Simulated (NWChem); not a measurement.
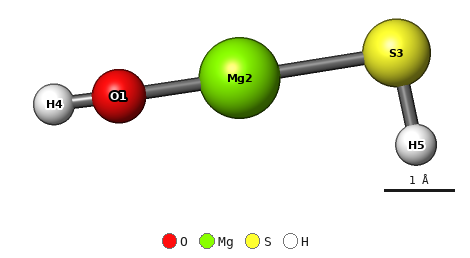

Figure 1. The structure (ball-and-stick view, seen on its broad side; atoms are numbered from 1 in the order of the input). Sticks mark near contacts.

**Run report: MgH2SO (charge +1), single-point calculation (part 1 of 2)**

The run: single-point calculation of MgH2SO, charge +1, multiplicity 2. Method and program: TPSSh/6-311+G**, UKS (NWChem 7.3.0).

The run did not end well. The geometry is that of the parent species in another charge or spin state. The geometry comes from this level: PBE0-D4/def2-TZVP.

## The input
```
start geom
memory stack 880 mb heap 220 mb global 1100 mb
charge 1

geometry units angstrom noautosym nocenter noautoz
  O     -1.217000    -1.288800     0.406900
  Mg    -0.201300     0.031600    -0.150600
  S      1.077400     1.793700    -0.840800
  H     -1.667400    -2.115500     0.509900
  H      2.058200     1.505300     0.033200
end

basis spherical bse
  O library 6-311+G**
  Mg library 6-311+G**
  S library 6-311+G**
  H library 6-311+G**
end

dft
  xc xctpssh
  mult 2
  grid fine
  convergence energy 1e-08
  maxiter 100
  mulliken
  noprint "final vectors analysis"
end

task dft energy
```

Run as:
```bash
nwchem geom.nw > geom.out
```

## Log
```
Northwest Computational Chemistry Package (NWChem) 7.3.0
             --------------------------------------------------------

           Job information
           ---------------

    nwchem branch   = 7.3.0
    use scalapack   = T
    input           = geom.nw
    prefix          = geom.
    data base       = ./geom.db
    status          = startup
    nproc           =        1

           Memory information
           ------------------

    heap     =     28835840 doubles =      220.0 Mbytes
    stack    =    115343357 doubles =      880.0 Mbytes
    global   =    144179200 doubles =     1100.0 Mbytes (distinct from heap & stack)
    total    =    288358397 doubles =     2200.0 Mbytes
    verify   = yes
    hardfail = no

           Directory information
           ---------------------

  0 permanent = .
  0 scratch   = .

                                NWChem Input Module
                                -------------------

 Scaling coordinates for geometry "geometry" by  1.889725989
 (inverse scale =  0.529177249)

                             Geometry "geometry" -> ""
                             -------------------------

 Output coordinates in angstroms (scale by  1.889725989 to convert to a.u.)

  No.       Tag          Charge          X              Y              Z
 ---- ---------------- ---------- -------------- -------------- --------------
    1 O                    8.0000    -1.21700000    -1.28880000     0.40690000
    2 Mg                  12.0000    -0.20130000     0.03160000    -0.15060000
    3 S                   16.0000     1.07740000     1.79370000    -0.84080000
    4 H                    1.0000    -1.66740000    -2.11550000     0.50990000
    5 H                    1.0000     2.05820000     1.50530000     0.03320000

      Atomic Mass
      -----------

      O                 15.994910
      Mg                23.985040
      S                 31.972070
      H                  1.007825

 Effective nuclear repulsion energy (a.u.)     108.4371021097

            Nuclear Dipole moment (a.u.)
            ----------------------------
        X                 Y               Z
 ---------------- ---------------- ----------------
    10.3511630750    34.3132665554   -21.6594723633

            XYZ format geometry
            -------------------
     5
 geometry
 O                    -1.21700000    -1.28880000     0.40690000
 Mg                   -0.20130000     0.03160000    -0.15060000
 S                     1.07740000     1.79370000    -0.84080000
 H                    -1.66740000    -2.11550000     0.50990000
 H                     2.05820000     1.50530000     0.03320000

 ==============================================================================
                                internuclear distances
 ------------------------------------------------------------------------------
       center one      |      center two      | atomic units |  angstroms
 ------------------------------------------------------------------------------
    2 Mg               |   1 O                |     3.31964  |     1.75668
    3 S                |   2 Mg               |     4.31605  |     2.28395
    4 H                |   1 O                |     1.78966  |     0.94705
    5 H                |   3 S                |     2.54168  |     1.34500
 ------------------------------------------------------------------------------
                         number of included internuclear distances:          4
 ==============================================================================

 ==============================================================================
                                 internuclear angles
 ------------------------------------------------------------------------------
        center 1       |       center 2       |       center 3       |  degrees
 ------------------------------------------------------------------------------
    2 Mg               |   1 O                |   4 H                |   164.93
    1 O                |   2 Mg               |   3 S                |   178.22
    2 Mg               |   3 S                |   5 H                |    92.66
 ------------------------------------------------------------------------------
                            number of included internuclear angles:          3
 ==============================================================================

                      Basis "ao basis" -> "" (spherical)
                      -----
  [basis functions not shown]

 Summary of "ao basis" -> "" (spherical)
 ------------------------------------------------------------------------------
       Tag                 Description            Shells   Functions and Types
 ---------------- ------------------------------  ------  ---------------------
 O                         6-311+G**                10       22   5s4p1d
 Mg                        6-311+G**                14       30   7s6p1d
 S                         6-311+G**                14       30   7s6p1d
 H                         6-311+G**                 4        6   3s1p

                                 NWChem DFT Module
                                 -----------------

 Summary of "ao basis" -> "ao basis" (spherical)
 ------------------------------------------------------------------------------
       Tag                 Description            Shells   Functions and Types
 ---------------- ------------------------------  ------  ---------------------
 O                         6-311+G**                10       22   5s4p1d
 Mg                        6-311+G**                14       30   7s6p1d
 S                         6-311+G**                14       30   7s6p1d
 H                         6-311+G**                 4        6   3s1p

  Caching 1-el integrals
  itol2e modified to match energy
  convergence criterion.
  tol_rho modified to match energy
  convergence criterion.

            General Information
            -------------------
          SCF calculation type: DFT
          Wavefunction type:  spin polarized.
          No. of atoms     :     5
          No. of electrons :    37
           Alpha electrons :    19
            Beta electrons :    18
          Charge           :     1
          Spin multiplicity:     2
          Use of symmetry is: off; symmetry adaption is: off
          Maximum number of iterations: 100
          AO basis - number of functions:    94
                     number of shells:    46
          Convergence on energy requested:  1.00D-08
          Convergence on density requested:  1.00D-05
          Convergence on gradient requested:  5.00D-04

              XC Information
              --------------
                  TPSS hybrid Method XC Functional
                     Hartree-Fock (Exact) Exchange  0.100
                  TPSS metaGGA Exchange Functional  0.900
             TPSS03 metaGGA Correlation Functional  1.000

             Grid Information
             ----------------
          Grid used for XC integration:  fine
          Radial quadrature: Mura-Knowles
          Angular quadrature: Lebedev.
          Tag              B.-S. Rad. Rad. Pts. Rad. Cut. Ang. Pts.
          ---              ---------- --------- --------- ---------
          O                   0.60       70          14.0       590
          Mg                  1.50      123          14.0       770
          S                   1.00      123          14.0       770
          H                   0.35       60          15.0       590
          Grid pruning is: on
          Number of quadrature shells:   436
          Spatial weights used:  Erf1

          Convergence Information
          -----------------------
          Convergence aids based upon iterative change in
          total energy or number of iterations.
          Levelshifting, if invoked, occurs when the
          HOMO/LUMO gap drops below (HL_TOL):  1.00D-02
          DIIS, if invoked, will attempt to extrapolate
          using up to (NFOCK): 10 stored Fock matrices.

                    Damping( 0%)  Levelshifting(0.5)       DIIS
                  --------------- ------------------- ---------------
          dE  on:    start            ASAP                start
          dE off:    2 iters        100 iters           100 iters

      Screening Tolerance Information
      -------------------------------
          Density screening/tol_rho:  1.00D-11
          AO Gaussian exp screening on grid/accAOfunc:  18
          CD Gaussian exp screening on grid/accCDfunc:  20
          XC Gaussian exp screening on grid/accXCfunc:  20
          Schwarz screening/accCoul:  1.00D-09

      Superposition of Atomic Density Guess
      -------------------------------------

 Sum of atomic energies:        -672.86427710

 Renormalizing density from      38.00 to     37

      Non-variational initial energy
      ------------------------------

 Total energy =    -662.069849
 1-e energy   =   -1118.128726
 2-e energy   =     347.621775
 HOMO         =      -0.660420
 LUMO         =      -0.343734

   Time after variat. SCF:      0.6

     ---------------------------------------------
      Total Density - Mulliken Population Analysis
     ---------------------------------------------

    Atom       Charge   Shell Charges
 -----------   ------   -------------------------------------------------------
    1 O    8     9.11   1.09  0.91  1.19  1.07  2.54  0.77  1.74 -0.08 -0.11  0.00
    2 Mg  12    11.02   0.78  1.19  1.10  0.90  0.60  0.16  2.43  3.54  0.15 -0.02  0.05 -0.00  0.00  0.14
    3 S   16    15.70   0.78  1.19  0.99  1.01  1.23  0.71  1.91  4.03  1.06  2.43  0.52 -0.08 -0.09  0.02
    4 H    1     0.48   0.20  0.22  0.01  0.05
    5 H    1     0.68   0.17  0.39  0.09  0.03

     --------------------------------------------
      Spin Density - Mulliken Population Analysis
     --------------------------------------------

    Atom       Charge   Shell Charges
 -----------   ------   -------------------------------------------------------
    1 O    8     0.00   0.00 -0.00  0.00  0.00  0.00  0.00 -0.00  0.00  0.00 -0.00
    2 Mg  12     0.03  -0.00 -0.00 -0.00 -0.00 -0.00  0.00  0.00 -0.00  0.00  0.01 -0.00 -0.00  0.00  0.02
    3 S   16     0.97   0.00  0.00 -0.00 -0.00 -0.00 -0.00  0.02 -0.01  0.23  0.59  0.17  0.00 -0.03  0.00
    4 H    1     0.00  -0.00  0.00 -0.00  0.00
    5 H    1     0.00   0.00 -0.00 -0.00  0.00
   Time prior to 1st pass:      0.6
```

Cost: the NWChem run behind this (5 atoms in its input) was stopped at its time limit after 3.5 min of wall time on one thread of Intel Xeon Platinum 8375C (Ice Lake). The host was shared with other jobs, which can slow a run.
